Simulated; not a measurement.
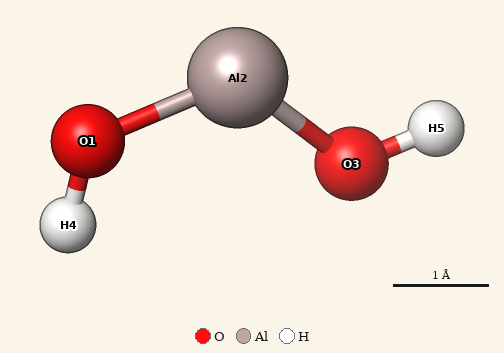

Figure 1. The structure as given in the input (ball-and-stick view, seen at an oblique angle; atoms are numbered from 1 in the order of the input). Sticks mark near contacts. Bond lengths as drawn: Al–O 1.72 to 1.73 Å and H–O 0.97 Å.

Nudged elastic band, with input and output: AlH2O2

- system: AlH2O2, multiplicity 2
- method: UKS PBE-D4/def2-SVP

It belongs to a series of runs on one base structure; here: band between the two ends. Figures and captions count atoms from 1; the log counts them from 0 in places.

Input:
```yaml
crystal:
  periodic: [false, false, false]
  atoms:
    - { symbol: O, position_ang: [-1.604533, -0.339247, -0.231852] }
    - { symbol: Al, position_ang: [0.020247, -0.823063, 0.081734] }
    - { symbol: O, position_ang: [1.267056, 0.377109, 0.151805] }
    - { symbol: H, position_ang: [-1.818037, 0.60021, -0.371422] }
    - { symbol: H, position_ang: [2.185167, 0.111291, 0.328434] }
magnetization:
  spin_polarized: true
  initial_magnetization: 1
basis:
  gaussian: { orbitals: def2-SVP }
hamiltonian:
  xc: pbe
  dispersion: d4
neb:
  order_check: false
  images: 5
  f_tol: 0.05
  max_iterations: 60
  final_atoms:
    - { symbol: O, position_ang: [-1.00741813, -1.59732053, 0.00461112] }
    - { symbol: Al, position_ang: [-0.47650742, 0.06890404, -0.09638062] }
    - { symbol: O, position_ang: [1.18293291, 0.44411426, 0.12851847] }
    - { symbol: H, position_ang: [-1.52860841, 1.21494221, -0.39376291] }
    - { symbol: H, position_ang: [1.87950106, -0.20433999, 0.31571294] }
  initial_path:
    images:
      - { positions_ang: [[-1.604533, -0.339247, -0.231852], [0.020247, -0.823063, 0.081734], [1.267056, 0.377109, 0.151805], [-1.818037, 0.60021, -0.371422], [2.185167, 0.111291, 0.328434]] }
      - { positions_ang: [[-1.5796148, -0.44132399, 0.01150497], [-0.02606653, -0.66180553, -0.1202989], [1.35723168, 0.12424273, 0.16818322], [-1.73899515, 0.64398217, -0.47786687], [2.0373448, 0.26120462, 0.37717659]] }
      - { positions_ang: [[-1.55469659, -0.54340097, 0.25486194], [-0.07238006, -0.50054805, -0.3223318], [1.44740736, -0.12862354, 0.18456143], [-1.6599533, 0.68775434, -0.58431174], [1.88952259, 0.41111823, 0.42591917]] }
      - { positions_ang: [[-1.52977839, -0.64547796, 0.49821891], [-0.11869359, -0.33929058, -0.5243647], [1.53758304, -0.38148981, 0.20093965], [-1.58091145, 0.7315265, -0.69075661], [1.74170039, 0.56103185, 0.47466176]] }
      - { positions_ang: [[-1.35565831, -0.96275882, 0.33368298], [-0.23796487, -0.20322571, -0.38170334], [1.41936633, -0.10628845, 0.17679925], [-1.5634771, 0.89266507, -0.59175871], [1.78763394, 0.3059079, 0.42167882]] }
      - { positions_ang: [[-1.18153822, -1.28003967, 0.16914705], [-0.35723614, -0.06716084, -0.23904198], [1.30114962, 0.1689129, 0.15265886], [-1.54604276, 1.05380364, -0.49276081], [1.8335675, 0.05078396, 0.36869588]] }
      - { positions_ang: [[-1.00741813, -1.59732053, 0.00461112], [-0.47650742, 0.06890404, -0.09638062], [1.18293291, 0.44411426, 0.12851847], [-1.52860841, 1.21494221, -0.39376291], [1.87950106, -0.20433999, 0.31571294]] }
```

Run on 1 thread of Intel Xeon @ 2.70GHz, 189 GiB of memory available, shared host.

Run as:
```bash
dft run input.yaml --threads 1 --pin off --max-ram 2048MiB --backend cpu --events-out ev --progress --plain --runs-dir out
```

The program's output:
```
Engine: dft, x86_64-unknown-linux-gnu
Functional definition: PBE
  parameter kappa = 0.804
  parameter beta = 0.06672455060314922
  exchange = pbe_x(kappa = kappa, mu = beta*pi^2/3)
  correlation = pbe_c(beta = beta)
595 factors; their error is unknown
mean field evaluation 1: about -10699.1573 eV, gradient 5.9e1 eV
mean field evaluation 2: about -10604.3683 eV, gradient 1.4e2 eV
mean field evaluation 4: about -10711.5834 eV, gradient 5.1e0 eV
mean field evaluation 8: about -10711.6970 eV, gradient 6.3e-2 eV
mean field evaluation 16: about -10711.6970 eV, gradient 8.2e-6 eV
mean field -10711.69704879 eV, -393.6476058938 hartree, gradient 8.2e-6 eV, S^2 0.751759; 0 other end points of the search recorded, 0 dependent functions left out
the calculation of the forces begins
reference -10711.69708560 eV, -393.6476072469 hartree; 16, 15 occupied and 40, 41 virtual orbitals, 595 factors
595 factors; their error is unknown
mean field evaluation 32: about -10710.0433 eV, gradient 1.3e-4 eV
mean field evaluation 64: about -10709.8583 eV, gradient 4.9e0 eV
mean field -10710.04329436 eV, -393.5868315398 hartree, gradient 4.6e-6 eV, S^2 0.752946; 7 other end points of the search recorded, 0 dependent functions left out
[... from here on the field's lines of each further geometry are left out, up to the last ...]
NEB iter   1: max|band force component| = 7.989e1 eV/Å  barrier→ = 13.3509 eV  barrier← = 11.6907 eV  Δτ_max = 0.2000 Å  (455 SCF iters)
NEB iter   2: max|band force component| = 4.332e1 eV/Å  barrier→ = 7.9000 eV  barrier← = 6.2399 eV  Δτ_max = 0.2000 Å  (184 SCF iters)
NEB iter   3: max|band force component| = 2.256e1 eV/Å  barrier→ = 3.9335 eV  barrier← = 2.2734 eV  Δτ_max = 0.2000 Å  (184 SCF iters)
NEB iter   4: max|band force component| = 9.843e0 eV/Å  barrier→ = 2.4543 eV  barrier← = 0.7941 eV  Δτ_max = 0.1998 Å  (182 SCF iters)
NEB iter   5: max|band force component| = 3.482e0 eV/Å  barrier→ = 2.2058 eV  barrier← = 0.5456 eV  Δτ_max = 0.1997 Å  (181 SCF iters)
NEB iter   6: max|band force component| = 8.739e0 eV/Å  barrier→ = 2.2927 eV  barrier← = 0.6326 eV  Δτ_max = 0.1002 Å  (176 SCF iters)
NEB iter   7: max|band force component| = 1.399e0 eV/Å  barrier→ = 2.1224 eV  barrier← = 0.4622 eV  Δτ_max = 0.2000 Å  (172 SCF iters)
NEB iter   8: max|band force component| = 2.344e0 eV/Å  barrier→ = 2.0492 eV  barrier← = 0.3891 eV  Δτ_max = 0.1000 Å  (171 SCF iters)
NEB iter   9: max|band force component| = 1.032e0 eV/Å  barrier→ = 2.0060 eV  barrier← = 0.3459 eV  Δτ_max = 0.1959 Å  (164 SCF iters)
NEB iter  10: max|band force component| = 8.553e-1 eV/Å  barrier→ = 1.9194 eV  barrier← = 0.2593 eV  Δτ_max = 0.1999 Å  (173 SCF iters)
NEB iter  11: max|band force component| = 1.479e0 eV/Å  barrier→ = 2.0226 eV  barrier← = 0.3624 eV  CI = image 3  Δτ_max = 0.2000 Å  (177 SCF iters)
NEB iter  12: max|band force component| = 2.989e0 eV/Å  barrier→ = 2.2972 eV  barrier← = 0.6370 eV  CI = image 3  Δτ_max = 0.1010 Å  (179 SCF iters)
NEB iter  13: max|band force component| = 5.786e-1 eV/Å  barrier→ = 2.2347 eV  barrier← = 0.5746 eV  CI = image 3  Δτ_max = 0.0970 Å  (177 SCF iters)
NEB iter  14: max|band force component| = 4.450e-1 eV/Å  barrier→ = 2.1844 eV  barrier← = 0.5243 eV  CI = image 3  Δτ_max = 0.2000 Å  (169 SCF iters)
NEB iter  15: max|band force component| = 4.037e-1 eV/Å  barrier→ = 2.1854 eV  barrier← = 0.5252 eV  CI = image 3  Δτ_max = 0.1854 Å  (162 SCF iters)
NEB iter  16: max|band force component| = 3.484e-1 eV/Å  barrier→ = 2.1831 eV  barrier← = 0.5229 eV  CI = image 3  Δτ_max = 0.0928 Å  (168 SCF iters)
NEB iter  17: max|band force component| = 2.036e-1 eV/Å  barrier→ = 2.1819 eV  barrier← = 0.5218 eV  CI = image 3  Δτ_max = 0.0919 Å  (158 SCF iters)
NEB iter  18: max|band force component| = 2.162e-1 eV/Å  barrier→ = 2.1815 eV  barrier← = 0.5213 eV  CI = image 3  Δτ_max = 0.0920 Å  (160 SCF iters)
NEB iter  19: max|band force component| = 1.087e-1 eV/Å  barrier→ = 2.1813 eV  barrier← = 0.5212 eV  CI = image 3  Δτ_max = 0.0894 Å  (151 SCF iters)
NEB iter  20: max|band force component| = 5.133e-2 eV/Å  barrier→ = 2.1813 eV  barrier← = 0.5212 eV  CI = image 3  Δτ_max = 0.1797 Å  (156 SCF iters)
NEB iter  21: max|band force component| = 6.890e-1 eV/Å  barrier→ = 2.1813 eV  barrier← = 0.5211 eV  CI = image 3  Δτ_max = 0.0942 Å  (149 SCF iters)
NEB iter  22: max|band force component| = 3.077e-1 eV/Å  barrier→ = 2.1813 eV  barrier← = 0.5211 eV  CI = image 3  Δτ_max = 0.1951 Å  (143 SCF iters)
NEB iter  23: max|band force component| = 9.795e-1 eV/Å  barrier→ = 2.1813 eV  barrier← = 0.5211 eV  CI = image 3  Δτ_max = 0.0990 Å  (150 SCF iters)
NEB iter  24: max|band force component| = 3.403e-1 eV/Å  barrier→ = 2.1813 eV  barrier← = 0.5211 eV  CI = image 3  Δτ_max = 0.1352 Å  (141 SCF iters)
NEB iter  25: max|band force component| = 7.607e-2 eV/Å  barrier→ = 2.1813 eV  barrier← = 0.5211 eV  CI = image 3  Δτ_max = 0.0128 Å  (146 SCF iters)
the calculation of the forces begins
reference -10709.92214957 eV, -393.5823795509 hartree; 16, 15 occupied and 40, 41 virtual orbitals, 595 factors
595 factors; their error is unknown
mean field evaluation 1248: about -10708.9850 eV, gradient 9.3e0 eV
mean field -10709.52450980 eV, -393.5677665585 hartree, gradient 1.2e-5 eV, S^2 0.752480; 1 other end points of the search recorded, 0 dependent functions left out
the calculation of the forces begins
reference -10709.52454749 eV, -393.5677679437 hartree; 16, 15 occupied and 40, 41 virtual orbitals, 595 factors
NEB iter  26: max|band force component| = 9.423e-3 eV/Å  barrier→ = 2.1813 eV  barrier← = 0.5211 eV  CI = image 3  Δτ_max = 0.0000 Å  (408 SCF iters)
```

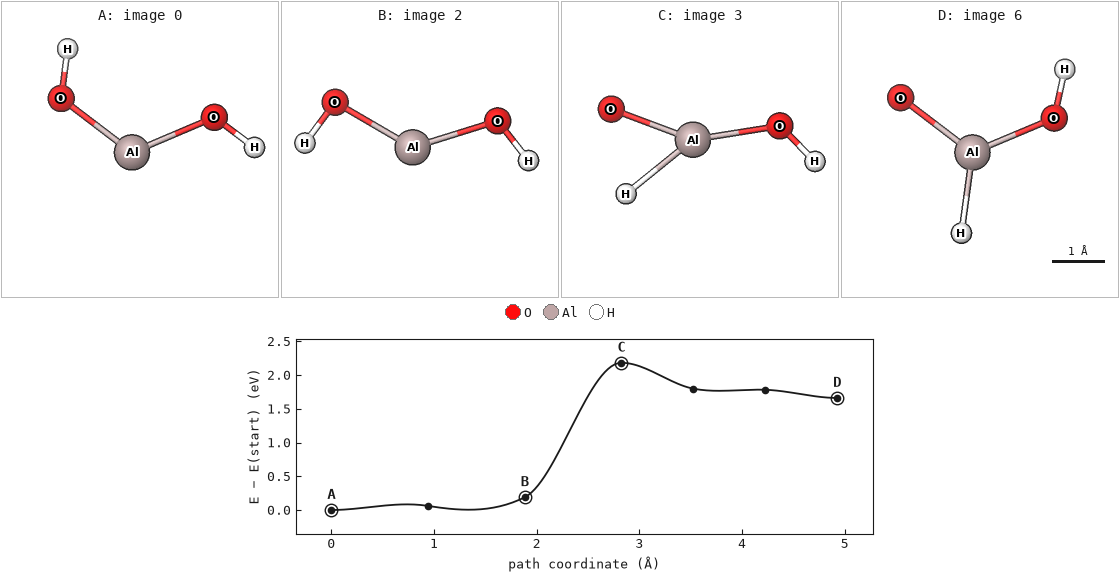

Figure 2. Images of the last band (counted from 0; ball-and-stick, seen at a tilt) above the energy along the path; the line is a cubic interpolation that uses the forces. The highest image is number 3, 2.181 eV above the start and 0.521 eV above the end (the climbing image); the end lies 1.660 eV above the start. The path is 4.93 Å long. The band converged in 26 iterations.

```
Total energy: -10709.58131998 eV, -393.5698542941 hartree
Atom 0 at    -1.730887    -0.887898    -0.090207 Å, force    -0.000020     0.000028     0.000057 eV/Å
Atom 1 at    -0.213431    -0.156477    -0.012306 Å, force    -0.000105     0.000026    -0.000091 eV/Å
Atom 2 at     1.462736    -0.255339     0.266788 Å, force     0.000186    -0.000226     0.000008 eV/Å
Atom 3 at    -1.556758     0.742613    -0.410398 Å, force     0.000027     0.000003    -0.000010 eV/Å
Atom 4 at     2.088241     0.483401     0.204822 Å, force    -0.000088     0.000169     0.000036 eV/Å
Dipole moment:     0.635518     0.436643     0.004556 e Å
this run last wrote the band of iteration 26 to [file]
```

The last band as extended XYZ (Å, eV, eV/Å):
```
5
Properties=species:S:1:pos:R:3:forces:R:3 image=0 energy=-10711.76257
O    -1.6045   -0.3392   -0.2319    0.0060  -0.0067   0.0004
Al    0.0202   -0.8231    0.0817   -0.0044   0.0063  -0.0004
O     1.2671    0.3771    0.1518    0.0038  -0.0020   0.0005
H    -1.8180    0.6002   -0.3714   -0.0041   0.0033  -0.0002
H     2.1852    0.1113    0.3284   -0.0013  -0.0009  -0.0002
5
Properties=species:S:1:pos:R:3:forces:R:3 image=1 energy=-10711.70172
O    -1.4287   -0.0300    0.0239   -0.0880   0.0967   0.0513
Al    0.1225   -0.3724   -0.6250   -0.0464   0.1074   0.1545
O     1.3688    0.2212    0.4072    0.0447  -0.0346   0.0882
H    -2.3002    0.1821   -0.3394    0.1087  -0.1332  -0.1319
H     2.2876   -0.0746    0.4919   -0.0189  -0.0363  -0.1621
5
Properties=species:S:1:pos:R:3:forces:R:3 image=2 energy=-10711.57327
O    -1.5794   -0.5438   -0.1786    0.1271   0.3297  -0.0398
Al   -0.0312    0.2306   -0.0400    0.1643   0.3545  -0.0194
O     1.5449   -0.3798    0.2936    0.0731  -0.1199   0.0260
H    -2.0832    0.2746   -0.3972   -0.4721  -0.4218  -0.0078
H     2.1987    0.3447    0.2809    0.1075  -0.1425   0.0410
5
Properties=species:S:1:pos:R:3:forces:R:3 image=3 energy=-10709.58128
O    -1.7309   -0.8879   -0.0902    0.0000   0.0000   0.0001
Al   -0.2134   -0.1565   -0.0123   -0.0001   0.0000  -0.0001
O     1.4627   -0.2553    0.2668    0.0002  -0.0002   0.0000
H    -1.5568    0.7426   -0.4104    0.0000   0.0000   0.0000
H     2.0882    0.4834    0.2048   -0.0001   0.0002   0.0000
5
Properties=species:S:1:pos:R:3:forces:R:3 image=4 energy=-10709.96454
O    -1.5632   -1.3319    0.1742    0.0908  -0.2389   0.0958
Al   -0.3587   -0.1095   -0.0371   -0.0972   0.0253  -0.0245
O     1.3203   -0.1892    0.2694   -0.0865   0.0000  -0.0154
H    -1.3222    1.0424   -0.5850    0.1509   0.2283  -0.0520
H     1.9737    0.5145    0.1372   -0.0579  -0.0147  -0.0038
5
Properties=species:S:1:pos:R:3:forces:R:3 image=5 energy=-10709.98103
O    -1.3003   -1.5224    0.1776    0.0223  -0.0222   0.0183
Al   -0.4580   -0.0160   -0.1168   -0.0180   0.0151  -0.0039
O     1.2363    0.0316   -0.0861   -0.0007   0.0160  -0.0431
H    -1.4066    1.1957   -0.5078   -0.0066   0.0192  -0.0087
H     1.9785    0.2373    0.4919    0.0031  -0.0281   0.0374
5
Properties=species:S:1:pos:R:3:forces:R:3 image=6 energy=-10710.10243
O    -1.0074   -1.5973    0.0046    0.0043   0.0083  -0.0001
Al   -0.4765    0.0689   -0.0964    0.0122  -0.0048   0.0026
O     1.1829    0.4441    0.1285   -0.0194  -0.0009  -0.0019
H    -1.5286    1.2149   -0.3938    0.0011   0.0005  -0.0003
H     1.8795   -0.2043    0.3157    0.0019  -0.0030  -0.0003
```

Results in brief:

- outcome: converged
- highest image above the start: 2.181 eV
- highest image above the end: 0.521 eV
- wall time: 4 min
- peak memory: 0.13 GiB

Whether the highest image is a saddle point, and of what order, was not checked.
